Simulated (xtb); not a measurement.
**C$_{2}$H$_{8}$NSb: geometry relaxation (part 1 of 4)**

C$_{2}$H$_{8}$NSb, computed with GFN0-xTB (xtb 6.7.1).

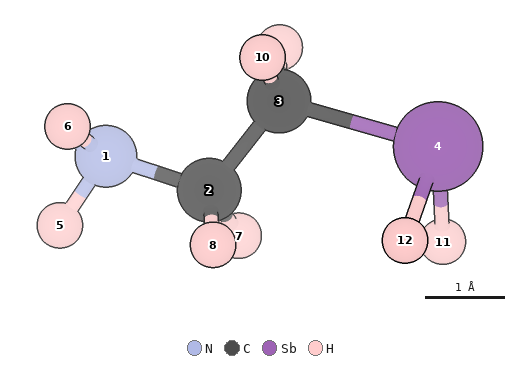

The structure as given in the input (ball-and-stick view, seen at a tilt; atoms are numbered from 1 in the order of the input). Sticks mark near contacts. Bond lengths as drawn: C–C 1.47 Å, C–H 1.01 to 1.13 Å, C–N 1.44 Å, C–Sb 2.16 Å, H–N 1.02 to 1.08 Å and H–Sb 1.69 to 1.73 Å.

Input file (coord):
```
$coord
     -0.750202374215      3.573037464659     -0.470163859807  n
     -0.662386801204      0.852493249341     -0.492292552726  c
      1.527503421058     -0.111002512561      0.921222588494  c
      1.913083139526     -4.170266509085      0.747254401461  sb
     -2.377483334653      4.136062466230     -1.555830415666  h
     -1.261864619719      4.217736429336      1.273165181944  h
     -0.484242319435      0.315697646380     -2.522708787330  h
     -2.356753039066     -0.086209305805      0.110511183768  h
      3.320154314661      0.765565847608      0.158982658865  h
      1.496625296181      0.159625165747      2.805506301881  h
      1.201147719335     -4.366193313687     -2.444171769591  h
     -1.159668230899     -4.766966430197      1.396602092405  h
$end
```

File .CHRG:
```
0
```

File .UHF:
```
0
```

Hardware: 1 thread of Intel Xeon @ 2.70GHz, 189 GiB of memory available, shared host.

Run as:
```bash
xtb coord --opt extreme --gfn 0 -P 1 > coord.out
```

Output:
```
* xtb version 6.7.1
   ID    Z sym.   atoms
    1    7 n      1
    2    6 c      2, 3
    3   51 sb     4
    4    1 h      5-12

           -------------------------------------------------
          |                Calculation Setup                |
           -------------------------------------------------

          program call               : xtb coord --opt extreme --gfn 0 -P 1
          coordinate file            : coord
          omp threads                :                     1

           -------------------------------------------------
          |                 G F N 0 - x T B                 |
           -------------------------------------------------

      * Hamiltonian:
        H0-scaling (s, p, d)           2.000000    2.486800    2.270000
        zeta-weighting                 1.000000
      * Dispersion:
        s8                             2.850000
        a1                             0.800000
        a2                             4.600000
        s9                             0.000000
      * Repulsion:
        kExp                           1.500000
        rExp                           1.000000
      * Coulomb:
        alpha                          0.000000
        third order                    atomic
        anisotropic                    false
      * Polar bond correction:
        rad-shift                      0.053700
        strength                      -0.012900
        en-exp                         3.484700
        en-scale                       0.509700

          ...................................................
          :                      SETUP                      :
          :.................................................:
          :  # basis functions                  38          :
          :  # atomic orbitals                  37          :
          :  # shells                           25          :
          :  # electrons                        26          :
          :  electronic temp.          300.0000000     K    :
          :  accuracy                    1.0000000          :
          :  -> integral cutoff          0.2500000E+02      :
          :  -> integral neglect         0.1000000E-07      :
          ...................................................
  Checking positiv definite overlap ...  done.

         #    Occupation            Energy/Eh            Energy/eV
      -------------------------------------------------------------
         1        2.0000           -0.7039396             -19.1552
       ...           ...                  ...                  ...
         7        2.0000           -0.5393807             -14.6773
         8        2.0000           -0.5073399             -13.8054
         9        2.0000           -0.4938874             -13.4394
        10        2.0000           -0.4902709             -13.3409
        11        2.0000           -0.4807612             -13.0822
        12        2.0000           -0.4467740             -12.1573
        13        2.0000           -0.4294687             -11.6864 (HOMO)
        14                         -0.2259194              -6.1476 (LUMO)
        15                         -0.2112143              -5.7474
        16                         -0.1792126              -4.8766
        17                         -0.1451597              -3.9500
        18                         -0.1144757              -3.1150
       ...                                ...                  ...
        37                          1.0888250              29.6284
      -------------------------------------------------------------
                  HL-Gap            0.2035493 Eh            5.5389 eV
             Fermi-level            0.0000000 Eh            0.0000 eV

 EHT (total)                   0 d,  0 h,  0 min,  0.003 sec
 EHT setup                      ...        0 min,  0.000 sec (  8.273%)
 Coordination number            ...        0 min,  0.000 sec (  1.332%)
 EEQ model density              ...        0 min,  0.000 sec (  1.275%)
 D4 Dispersion                  ...        0 min,  0.000 sec (  4.566%)
 Integral evaluation            ...        0 min,  0.001 sec ( 27.426%)
 Cholesky factorization         ...        0 min,  0.000 sec (  1.337%)
 Zeroth order Hamiltonian       ...        0 min,  0.000 sec ( 10.755%)
 Gradient calculation           ...        0 min,  0.001 sec ( 42.852%)

         :::::::::::::::::::::::::::::::::::::::::::::::::::::
         ::                     SUMMARY                     ::
         :::::::::::::::::::::::::::::::::::::::::::::::::::::
         :: total energy             -14.219411326751 Eh    ::
         :: gradient norm              0.130130391344 Eh/a0 ::
         :: HOMO-LUMO gap              5.538858214308 eV    ::
         ::.................................................::
         :: H0 energy                -14.292887276906 Eh    ::
         :: repulsion energy           0.162161103097 Eh    ::
         :: electrostat energy        -0.073039778663 Eh    ::
         :: -> Gsolv                   0.000000000000 Eh    ::
         ::    -> Gsasa                0.000000000000 Eh    ::
         ::    -> Gshift               0.000000000000 Eh    ::
         :: dispersion energy         -0.003035626152 Eh    ::
         :: short-range corr.         -0.012609748127 Eh    ::
         :: add. restraining           0.000000000000 Eh    ::
         :: total charge               0.000000000000 e     ::
         :::::::::::::::::::::::::::::::::::::::::::::::::::::

      -----------------------------------------------------------
     |                   =====================                   |
     |                        A N C O P T                        |
     |                   =====================                   |
     |               Approximate Normal Coordinate               |
     |                Rational Function Optimizer                |
      -----------------------------------------------------------
      -----------------------------------------------------------
     |                   =====================                   |
     |                        A N C O P T                        |
     |                   =====================                   |
     |               Approximate Normal Coordinate               |
     |                Rational Function Optimizer                |
      -----------------------------------------------------------

          ...................................................
          :                      SETUP                      :
          :.................................................:
          :   optimization level           extreme          :
          :   max. optcycles                   240          :
          :   ANC micro-cycles                  20          :
          :   degrees of freedom                30          :
          :.................................................:
          :   RF solver                   davidson          :
          :   write xtbopt.log                true          :
          :   linear?                        false          :
          :   energy convergence         0.5000000E-07 Eh   :
          :   grad. convergence          0.5000000E-04 Eh/α :
          :   maxmium RF displ.          1.0000000          :
          :   Hlow (freq-cutoff)         0.1000000E-01      :
          :   Hmax (freq-cutoff)         5.0000000          :
          :   S6 in model hess.         20.0000000          :
          ...................................................

generating ANC from exact Hessian ...
Using Lindh-Hessian (1995)
 Shifting diagonal of input Hessian by    9.1375792602139353E-003
 Lowest  eigenvalues of input Hessian
    0.000000    0.000000    0.000000    0.000000    0.000000    0.000000
    0.010000    0.010553    0.010720    0.011108    0.012830    0.014033
    0.023966    0.030782    0.034580    0.056747    0.071525    0.078934
 Highest eigenvalues
    0.925602    1.017046    1.175085    1.221847    1.399412    1.497287

........................................................................
.............................. CYCLE    1 ..............................
........................................................................
     Diagonalization            ...        0 min,  0.000 sec
 * total energy  :   -14.2194113 Eh     change        0.0000000E+00 Eh
   gradient norm :     0.1301303 Eh/α   predicted     0.0000000E+00 (   0.00%)
   displ. norm   :     0.3546191 α      lambda       -0.2270957E-01
   maximum displ.:     0.1967975 α      in ANC's #6, #5, #12, ...

........................................................................
.............................. CYCLE    2 ..............................
........................................................................
     Diagonalization            ...        0 min,  0.000 sec
 * total energy  :   -14.2322136 Eh     change       -0.1280232E-01 Eh
   gradient norm :     0.0434848 Eh/α   predicted    -0.1278270E-01 (  -0.15%)
   displ. norm   :     0.3320293 α      lambda       -0.6802870E-02
   maximum displ.:     0.1988613 α      in ANC's #6, #9, #4, ...

........................................................................
.............................. CYCLE    3 ..............................
........................................................................
     Diagonalization            ...        0 min,  0.000 sec
 * total energy  :   -14.2323280 Eh     change       -0.1143850E-03 Eh
   gradient norm :     0.0372633 Eh/α   predicted    -0.3776424E-02 (3201.50%)
   displ. norm   :     0.2549025 α      lambda       -0.4637572E-02
   maximum displ.:     0.2058828 α      in ANC's #6, #4, #3, ...

........................................................................
.............................. CYCLE    4 ..............................
........................................................................
     Diagonalization            ...        0 min,  0.000 sec
 * total energy  :   -14.2344657 Eh     change       -0.2137647E-02 Eh
   gradient norm :     0.0174399 Eh/α   predicted    -0.2469452E-02 (  15.52%)
   displ. norm   :     0.1496195 α      lambda       -0.9529373E-03
   maximum displ.:     0.1034725 α      in ANC's #4, #2, #5, ...

........................................................................
.............................. CYCLE    5 ..............................
........................................................................
     Diagonalization            ...        0 min,  0.000 sec
 * total energy  :   -14.2346464 Eh     change       -0.1807731E-03 Eh
   gradient norm :     0.0118616 Eh/α   predicted    -0.4871367E-03 ( 169.47%)
   displ. norm   :     0.0979451 α      lambda       -0.4471563E-03
   maximum displ.:     0.0560748 α      in ANC's #4, #5, #7, ...

........................................................................
.............................. CYCLE    6 ..............................
........................................................................
     Diagonalization            ...        0 min,  0.000 sec
 * total energy  :   -14.2348892 Eh     change       -0.2428010E-03 Eh
   gradient norm :     0.0049064 Eh/α   predicted    -0.2257237E-03 (  -7.03%)
   displ. norm   :     0.0671239 α      lambda       -0.1305694E-03
   maximum displ.:     0.0334983 α      in ANC's #7, #9, #4, ...

........................................................................
.............................. CYCLE    7 ..............................
........................................................................
     Diagonalization            ...        0 min,  0.000 sec
 * total energy  :   -14.2349543 Eh     change       -0.6501664E-04 Eh
   gradient norm :     0.0048702 Eh/α   predicted    -0.6557860E-04 (   0.86%)
   displ. norm   :     0.0595448 α      lambda       -0.6777026E-04
   maximum displ.:     0.0415715 α      in ANC's #7, #3, #6, ...

........................................................................
.............................. CYCLE    8 ..............................
........................................................................
     Diagonalization            ...        0 min,  0.000 sec
 * total energy  :   -14.2350014 Eh     change       -0.4713447E-04 Eh
   gradient norm :     0.0026406 Eh/α   predicted    -0.3400594E-04 ( -27.85%)
   displ. norm   :     0.0823205 α      lambda       -0.5235629E-04
   maximum displ.:     0.0575210 α      in ANC's #7, #6, #4, ...

........................................................................
.............................. CYCLE    9 ..............................
........................................................................
     Diagonalization            ...        0 min,  0.000 sec
 * total energy  :   -14.2350263 Eh     change       -0.2487837E-04 Eh
   gradient norm :     0.0027326 Eh/α   predicted    -0.2635631E-04 (   5.94%)
   displ. norm   :     0.0647667 α      lambda       -0.3703071E-04
   maximum displ.:     0.0431363 α      in ANC's #7, #3, #8, ...

........................................................................
.............................. CYCLE   10 ..............................
........................................................................
     Diagonalization            ...        0 min,  0.000 sec
 * total energy  :   -14.2350498 Eh     change       -0.2355914E-04 Eh
   gradient norm :     0.0031253 Eh/α   predicted    -0.1859173E-04 ( -21.08%)
   displ. norm   :     0.0666146 α      lambda       -0.3320021E-04
   maximum displ.:     0.0475607 α      in ANC's #7, #8, #1, ...

........................................................................
.............................. CYCLE   11 ..............................
........................................................................
     Diagonalization            ...        0 min,  0.000 sec
 * total energy  :   -14.2350765 Eh     change       -0.2668955E-04 Eh
   gradient norm :     0.0023513 Eh/α   predicted    -0.1667234E-04 ( -37.53%)
   displ. norm   :     0.1095125 α      lambda       -0.4511842E-04
   maximum displ.:     0.0801570 α      in ANC's #7, #8, #1, ...
```

The xtb run behind this (12 atoms in its input) took 0.14 s on one thread of Intel Xeon at 2.7 GHz. The machine was shared with other jobs, which can slow a run.
